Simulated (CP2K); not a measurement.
# SnH2F2 (SMILES [F][SnH2][F]): PBE0/TZV2P-MOLOPT-PBE0-GTH (core potential)

Aim: the energy change on altering one bond length of SnH2F2 at PBE0/TZV2P-MOLOPT-PBE0-GTH (core potential), from 2 runs. 

The results are computed with CP2K 2026.2.

1 further run of the same task is left out (it didn't finish). Runs told in other sessions of the task aren't counted.

## Step 1: The molecule

SnH2F2: 5 atoms, total charge 0, spin state singlet. SMILES: `[F][SnH2][F]`. The coordinates come from a PBE0-D4/def2-TZVP relaxation.

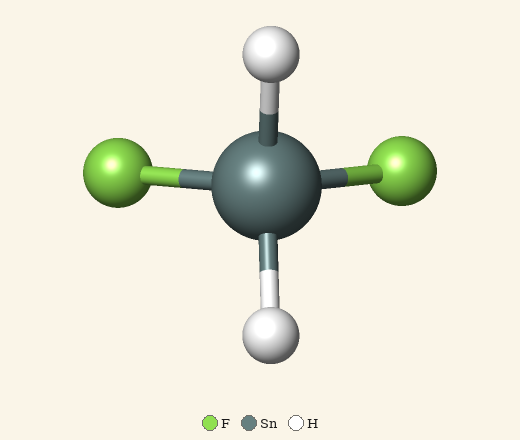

The structure, seen from a chosen angle (fluorine green, tin teal, hydrogen white).

## Step 2: A single-point energy at PBE0/TZV2P-MOLOPT-PBE0-GTH (core potential)

The input, molecule.xyz:

```xyz
5

F     -0.343500    -0.356300     1.741400
Sn     0.128900    -0.073200    -0.086200
F     -1.231200     1.110700    -0.712400
H     -0.087400    -1.547100    -0.889100
H      1.583200     0.792100    -0.095000
```

The input, job.inp:

```
&GLOBAL
  PROJECT job
  RUN_TYPE ENERGY
  PRINT_LEVEL MEDIUM
&END GLOBAL
&FORCE_EVAL
  METHOD Quickstep
  &DFT
    BASIS_SET_FILE_NAME BASIS_MOLOPT_UZH
    BASIS_SET_FILE_NAME BASIS_ADMM_UZH
    POTENTIAL_FILE_NAME POTENTIAL_UZH
    CHARGE 0
    MULTIPLICITY 1
    ! Quickstep
    &QS
      METHOD GPW
      EPS_DEFAULT 1.0E-10
    &END QS
    &MGRID
      CUTOFF 400
      REL_CUTOFF 50
      NGRIDS 4
    &END MGRID
    &POISSON
      PERIODIC NONE
      POISSON_SOLVER MULTIPOLE
    &END POISSON
    ! self-consistent field
    &SCF
      SCF_GUESS ATOMIC
      EPS_SCF 1.0E-06
      MAX_SCF 100
      ADDED_MOS 5
      &DIAGONALIZATION
        ALGORITHM STANDARD
      &END DIAGONALIZATION
      &MIXING
        METHOD DIRECT_P_MIXING
        ALPHA 0.4
      &END MIXING
    &END SCF
    ! functional
    &XC
      &XC_FUNCTIONAL
        &PBE
          SCALE_X 0.75
          SCALE_C 1.0
        &END PBE
      &END XC_FUNCTIONAL
      ! exact exchange
      &HF
        FRACTION 0.25
        &SCREENING
          EPS_SCHWARZ 1.0E-09
          SCREEN_ON_INITIAL_P F
        &END SCREENING
        &INTERACTION_POTENTIAL
          POTENTIAL_TYPE COULOMB
        &END INTERACTION_POTENTIAL
        &MEMORY
          MAX_MEMORY 1050
        &END MEMORY
      &END HF
    &END XC
    &AUXILIARY_DENSITY_MATRIX_METHOD
      ADMM_TYPE ADMMS
      EXCH_CORRECTION_FUNC PBEX
    &END AUXILIARY_DENSITY_MATRIX_METHOD
    &PRINT
      &MOMENTS
        PERIODIC F
        REFERENCE COM
        MAX_MOMENT 1
      &END MOMENTS
      &MO ON
        ENERGIES T
        OCCUPATION_NUMBERS T
        NDIGITS 6
        &EACH
          QS_SCF 0
        &END EACH
        ADD_LAST NUMERIC
      &END MO
      &HIRSHFELD OFF
      &END HIRSHFELD
    &END PRINT
  &END DFT
  ! atoms, cell and kinds
  &SUBSYS
    &CELL
      ABC [angstrom] 9.8 9.7 9.6
      PERIODIC NONE
    &END CELL
    &TOPOLOGY
      COORD_FILE_NAME molecule.xyz
      COORD_FILE_FORMAT XYZ
      &CENTER_COORDINATES
      &END CENTER_COORDINATES
    &END TOPOLOGY
    &KIND F
      BASIS_SET ORB TZV2P-MOLOPT-PBE0-GTH-q7
      BASIS_SET AUX_FIT admm-tzp-q7
      POTENTIAL GTH-PBE0-q7
    &END KIND
    &KIND Sn
      BASIS_SET ORB TZV2P-MOLOPT-PBE0-GTH-q4
      BASIS_SET AUX_FIT admm-tzp-q4
      POTENTIAL GTH-PBE0-q4
    &END KIND
    &KIND H
      BASIS_SET ORB TZV2P-MOLOPT-PBE0-GTH-q1
      BASIS_SET AUX_FIT admm-tzp-q1
      POTENTIAL GTH-PBE0-q1
    &END KIND
  &END SUBSYS
&END FORCE_EVAL
```

The run is started by

```console
$ OMP_NUM_THREADS=1 cp2k.psmp job.inp > job.out
```

The program printed, cut to the lines that bear on the results:

```text
CP2K| version string:                                       CP2K version 2026.2
[...]
 GLOBAL| Method name                                                        CP2K
[...]
 GLOBAL| Run type                                                         ENERGY
[...]
 DFT| Spin restricted Kohn-Sham (RKS) calculation                            RKS
 DFT| Multiplicity                                                             1
[...]
 DFT| Charge                                                                   0
[...]
 FUNCTIONAL| PBE:
 QS| Method:                                                                 GPW
[...]
 QS| Density cutoff [a.u.]:                                                200.0
[...]
 QS| Relative density cutoff [a.u.]:                                        25.0
[...]
                             - Atoms:                                          5
[...]
                             - Spherical basis functions:                    115
[...]
 Number of electrons:                                                         20
[...]
     1 P_Mix/Diag. 0.40E+00    2.3     2.42616372       -50.9502494558 -5.10E+01
[...]
    17 DIIS/Diag.  0.17E-05    1.8     0.00000030       -53.0744718044 -2.98E-12
  *** SCF run converged in    17 steps ***
[...]
  Overlap energy of the core charge distribution:               0.00000143513179
  Self energy of the core charge distribution:               -141.49482615044101
  Core Hamiltonian energy:                                     38.81868983912748
  Hartree energy:                                              60.60748853497304
  Exchange-correlation energy:                                 -8.45458614925805
  Hartree-Fock Exchange energy:                                -2.55123931397930
  Total energy:                                               -53.07447180444606
[...]
                     Mulliken Population Analysis
 #  Atom  Element  Kind  Atomic population                           Net charge
       1     F        1          7.569247                             -0.569247
       2     Sn       2          2.774762                              1.225238
       3     F        1          7.569982                             -0.569982
       4     H        3          1.043200                             -0.043200
       5     H        3          1.042809                             -0.042809
 # Total charge                             20.000000                  0.000000
[...]
  Dipole moment [Debye]
    X=  0.2820853E+01 Y= -0.1388491E+01 Z= -0.1850942E+01  Total=      3.6484387
 ENERGY| Total FORCE_EVAL ( QS ) energy [hartree]            -53.074471804446063
[...]
```

Wall time 33 s (1 thread of Intel Xeon 6975P-C (Granite Rapids), shared host); peak memory 0.91 GiB.

## Step 3: The distorted shape at the same level

The input, calc.inp:

```
&global
 project calc
 run_type ENERGY
 print_level MEDIUM
&end global
&force_eval
 method QUICKSTEP
 &dft
  basis_set_file_name BASIS_MOLOPT_UZH
  basis_set_file_name BASIS_ADMM_UZH
  potential_file_name POTENTIAL_UZH
  charge 0
  multiplicity 1
  &qs
   method GPW
   eps_default 1.0E-10
  &end qs
  &mgrid
   cutoff 400
   rel_cutoff 50
   ngrids 4
  &end mgrid
  &poisson
   periodic NONE
   poisson_solver MULTIPOLE
  &end poisson
  &scf
   scf_guess ATOMIC
   eps_scf 1.0E-06
   max_scf 150
   added_mos 10
   &diagonalization
    algorithm STANDARD
   &end diagonalization
   &mixing
    method DIRECT_P_MIXING
    alpha 0.4
   &end mixing
  &end scf
  &xc
   &xc_functional
    &pbe
     scale_x 0.75
     scale_c 1.0
    &end pbe
   &end xc_functional
   &hf
    fraction 0.25
    &screening
     eps_schwarz 1.0E-09
     screen_on_initial_p F
    &end screening
    &interaction_potential
     potential_type COULOMB
    &end interaction_potential
    &memory
     max_memory 1050
    &end memory
   &end hf
  &end xc
  &auxiliary_density_matrix_method
   admm_type ADMMS
   exch_correction_func PBEX
  &end auxiliary_density_matrix_method
  &print
   &moments
    periodic F
    reference COM
    max_moment 1
   &end moments
   &mo ON
    energies T
    occupation_numbers T
    ndigits 6
    &each
     qs_scf 0
    &end each
    add_last NUMERIC
   &end mo
   &hirshfeld OFF
   &end hirshfeld
  &end print
 &end dft
 &subsys
  &cell
   abc [angstrom] 10.2 10 9.6
   periodic NONE
  &end cell
  &coord
   F      0.064548    -0.711486     1.929268
   Sn     0.536948    -0.428386     0.101668
   F     -1.231200     1.110700    -0.712400
   H      0.320648    -1.902286    -0.701232
   H      1.991248     0.436914     0.092868
  &end coord
  &topology
   &center_coordinates
   &end center_coordinates
  &end topology
  &kind F
   basis_set ORB TZV2P-MOLOPT-PBE0-GTH-q7
   basis_set AUX_FIT admm-tzp-q7
   potential GTH-PBE0-q7
  &end kind
  &kind Sn
   basis_set ORB TZV2P-MOLOPT-PBE0-GTH-q4
   basis_set AUX_FIT admm-tzp-q4
   potential GTH-PBE0-q4
  &end kind
  &kind H
   basis_set ORB TZV2P-MOLOPT-PBE0-GTH-q1
   basis_set AUX_FIT admm-tzp-q1
   potential GTH-PBE0-q1
  &end kind
 &end subsys
&end force_eval
```

The run is started by

```console
$ OMP_NUM_THREADS=1 cp2k.psmp calc.inp > calc.out
```

The program printed, cut to the lines that bear on the results:

```text
CP2K| version string:                                       CP2K version 2026.2
[...]
 GLOBAL| Method name                                                        CP2K
[...]
 GLOBAL| Run type                                                         ENERGY
[...]
 DFT| Spin restricted Kohn-Sham (RKS) calculation                            RKS
 DFT| Multiplicity                                                             1
[...]
 DFT| Charge                                                                   0
[...]
 FUNCTIONAL| PBE:
 QS| Method:                                                                 GPW
[...]
 QS| Density cutoff [a.u.]:                                                200.0
[...]
 QS| Relative density cutoff [a.u.]:                                        25.0
[...]
                             - Atoms:                                          5
[...]
                             - Spherical basis functions:                    115
[...]
 Number of electrons:                                                         20
[...]
     1 P_Mix/Diag. 0.40E+00    2.5     2.12479337       -51.2321100219 -5.12E+01
[...]
    17 DIIS/Diag.  0.19E-05    2.0     0.00000061       -53.0148573831 -2.64E-12
  *** SCF run converged in    17 steps ***
[...]
  Overlap energy of the core charge distribution:               0.00000131149614
  Self energy of the core charge distribution:               -141.49482615044101
  Core Hamiltonian energy:                                     38.52302076855352
  Hartree energy:                                              60.85830474290770
  Exchange-correlation energy:                                 -8.38120284415304
  Hartree-Fock Exchange energy:                                -2.52015521148457
  Total energy:                                               -53.01485738312127
[...]
  Dipole moment [Debye]
    X=  0.4716960E+01 Y= -0.3056306E+01 Z= -0.9351624E+00  Total=      5.6978278
 ENERGY| Total FORCE_EVAL ( QS ) energy [hartree]            -53.014857383121274
[...]
```

Wall time 36 s (1 thread of Intel Xeon 6975P-C (Granite Rapids), shared host); peak memory 0.96 GiB.

## Step 4: What came out

Level: PBE0/TZV2P-MOLOPT-PBE0-GTH (core potential).

| quantity | value |
| --- | --- |
| first shape: total energy | -53.07447 Eh |
| first shape: dipole moment | 3.65 D |
| first shape: HOMO energy | -9.95 eV |
| first shape: LUMO energy | -0.77 eV |
| first shape: HOMO–LUMO gap | 9.18 eV |
| distorted shape: total energy | -53.01486 Eh |
| distorted shape: dipole moment | 5.70 D |
| distorted shape: HOMO energy | -9.02 eV |
| distorted shape: LUMO energy | -3.02 eV |
| distorted shape: HOMO–LUMO gap | 6.00 eV |
| energy change with the Sn2–F3 bond stretched from 1.909 to 2.481 Å | 1.622 eV |

**Reading.** With the Sn2–F3 bond stretched from 1.909 to 2.481 Å the energy rises by 1.62 eV (37 kcal/mol).
